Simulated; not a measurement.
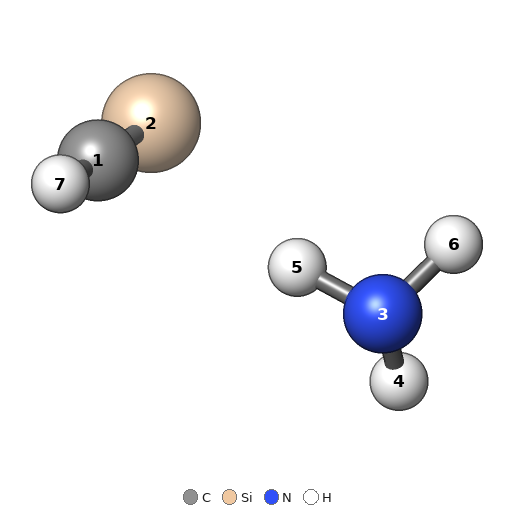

The atoms are numbered. Charge −1, singlet. Computed geometry: PBE0-D4/def2-TZVPD optimisation. No frequency run is at hand to confirm it as a minimum.

How are the neighbours of atom 1 arranged?

Answer. C1 has 2 neighbours (Si2 at 1.64, H7 at 1.08 Å); the arrangement is linear.

Describe the coordination of atom 3.

Answer. N3 has 3 neighbours (H4 at 1.02, H5 at 1.03, H6 at 1.02 Å); the arrangement is trigonal pyramidal.

Run time: the PBE0-D4/def2-TZVPD run behind this (7 atoms in its input) took 25 s (wall time) on 2 threads of Arm Neoverse V1. The host was shared, and the program was a development build.
